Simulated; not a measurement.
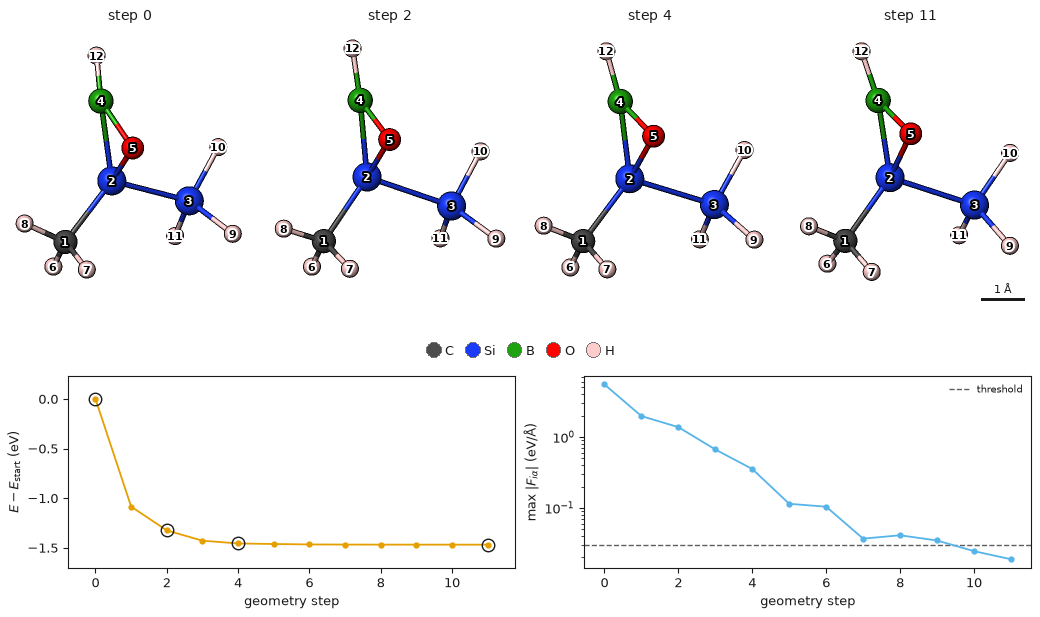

Frames of a relaxation of CH7BOSi2 (coarse preliminary run), marked on the history of the run. A ball-and-stick model, seen at a tilt.

The start comes from a force field.

These are results of RKS PBE-D4/def2-SVP, not measurements.

Input file:
```yaml
crystal:
  periodic: [false, false, false]
  atoms:
    - {symbol: C, position_ang: [-1.828000, -0.218300, 0.101300]}
    - {symbol: Si, position_ang: [-0.093500, 0.141300, -0.346700]}
    - {symbol: Si, position_ang: [1.440900, -0.921600, 0.822700]}
    - {symbol: B, position_ang: [0.450900, 1.600500, -1.644400]}
    - {symbol: O, position_ang: [0.205300, 1.778500, -0.216700]}
    - {symbol: H, position_ang: [-2.060800, -1.251100, 0.112300]}
    - {symbol: H, position_ang: [-2.069300, 0.262800, 1.090400]}
    - {symbol: H, position_ang: [-2.494200, 0.313100, -0.678600]}
    - {symbol: H, position_ang: [1.500100, -0.372600, 2.248600]}
    - {symbol: H, position_ang: [2.788300, -0.716300, 0.229700]}
    - {symbol: H, position_ang: [1.151700, -2.359200, 0.893700]}
    - {symbol: H, position_ang: [1.085600, 1.687700, -2.578400]}
basis:
  gaussian: {orbitals: def2-SVP}
hamiltonian: {xc: pbe, dispersion: d4}
relax: {f_tol: 0.03, max_steps: 200}
```

Command:
```bash
dft run in.yaml --threads 4 --pin off --events-out ev --progress --plain --max-ram 10444MiB
```

### What happens along the run?

H12 moves most after the best rigid fit: 0.48 Å. Largest moves by element: H 0.48 Å, O 0.34 Å, B 0.21 Å, Si 0.16 Å, C 0.07 Å. Some distances before and after: Si2–O5 1.669 → 1.849 Å, Si2–Si3 2.203 → 2.347 Å, B4–O5 1.460 → 1.338 Å, Si2–B4 2.027 → 1.938 Å. Among the angles between lasting bonds that change: Si2–B4–H12 137.2° → 162.1°, O5–B4–H12 153.1° → 132.1°, Si2–B4–O5 54.3° → 65.8°. Among other motions, torsion angles change about B4–O5 by about 55°. After 11 geometry steps the energy has fallen by 1.468 eV. The largest force component goes from 5.5 to 0.019 eV/Å. The run took 13 s on 4 threads of Arm Neoverse V2, with other jobs on the host. From step 0 to 2: H12 moves most (0.38 Å), energy −1.324 eV. From step 2 to 4: H12 moves most (0.16 Å), energy −0.131 eV. From step 4 to 11: H8 moves most (0.19 Å), energy −0.012 eV.

```csv
step,"E − E(0), eV","largest force component, eV/Å"
0,0.0000,5.5035
1,-1.0837,1.9718
2,-1.3240,1.3774
3,-1.4275,0.6666
4,-1.4552,0.3538
5,-1.4608,0.1143
6,-1.4653,0.1040
7,-1.4666,0.0369
8,-1.4670,0.0411
9,-1.4673,0.0347
10,-1.4674,0.0245
11,-1.4675,0.0189
```
